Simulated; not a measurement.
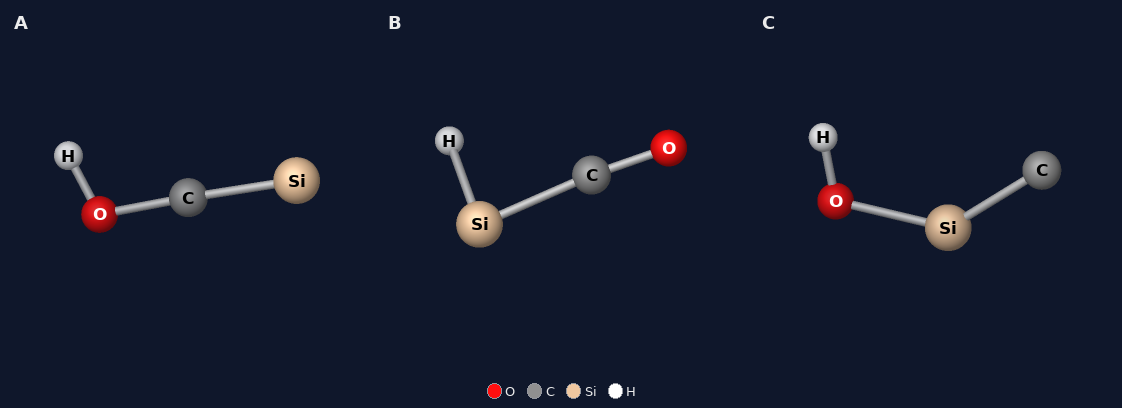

3 stationary structures of one formula. The species has charge −1 and is a spin singlet. Geometries: PBE0-D4/def2-TZVPD. Electronic energies: RHF-CCSD(T) (frozen core)/def2-TZVPPD, without zero-point energy. No frequency run is at hand to confirm each as a minimum.

**Which structure is the most stable?**

B is lowest; A lies 1.406 eV above it, C lies 2.431 eV above it (Cs).

Cost: 3 timed runs behind this (CCSD(T)/def2-TZVPPD; inputs of 4 atoms) needed 6 to 12 s of wall time each, on 2 threads of Arm Neoverse V2. The hosts were shared, so the times are rough. The program was a development build.
